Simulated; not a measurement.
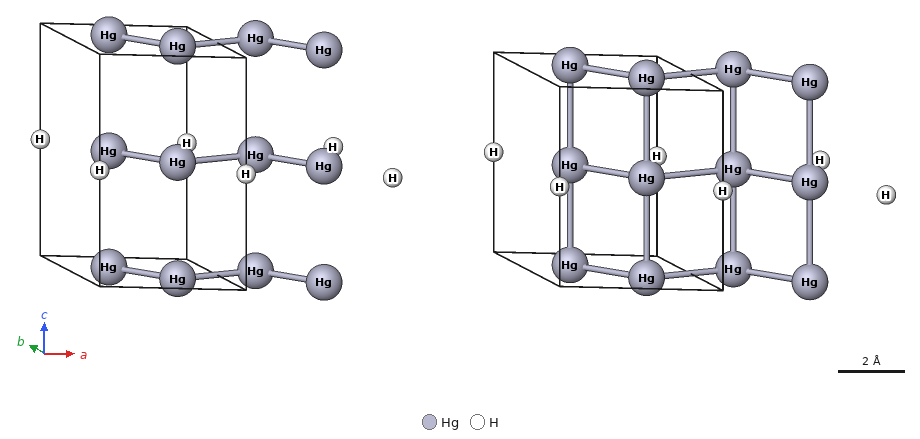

Two geometries of a crystal of Hg4H (a generated structure, set up in P6/mmm) (coarse preliminary run), drawn at one scale. One is the start of a relaxation, the other its converged end. The picture is a ball-and-stick view of the cell of the calculation, repeated 2 × 1 × 1 with one cell outlined, seen slightly off an axis.

Method: DFT PBE, scalar-relativistic, plane waves, PAW. Settings: plane-wave cutoff 420 eV; k-point mesh 6 × 6 × 4; occupations gaussian; smearing width 0.1 eV; no spin polarisation; cell and atoms relaxed; force threshold 0.04 eV/Å; at most 70 steps.

Which one is relaxed?

Answer. The right one is the relaxed one. After 6 accepted moves (7 points after the start) the energy has fallen by 217 meV per atom. All forces vanish by symmetry, so only the cell relaxes. The pressure goes from 8.83 to 0.21 GPa. At 1 point the geometry stayed and the basis and grid were re-selected for the new cell (energy shift of 2.4 meV per atom at most each time). The atoms keep their places relative to the cell (all moves are under 0.005 Å). The volume changes by +6.9 %, with a = b 4.514 → 5.034 Å (+11.5 %), c 7.310 → 6.283 Å (−14.0 %). Near-neighbour distances that change, for instance: Hg–Hg 3.655 → 3.142 Å, Hg–Hg 2.606 → 2.907 Å. The space group stays P6/mmm (No. 191).

The PBE cell relaxation behind this (5 atoms in its input) took 47 s on one thread of Intel Xeon Platinum 8488C (Sapphire Rapids), with a peak memory of 0.5 GiB. Launch command: `dft run input.yaml --threads 1 --pin off --max-ram 2560MiB --backend cpu --events-out ev --progress --plain --runs-dir out`. The host was shared, so the time is rough. The program was a development build.
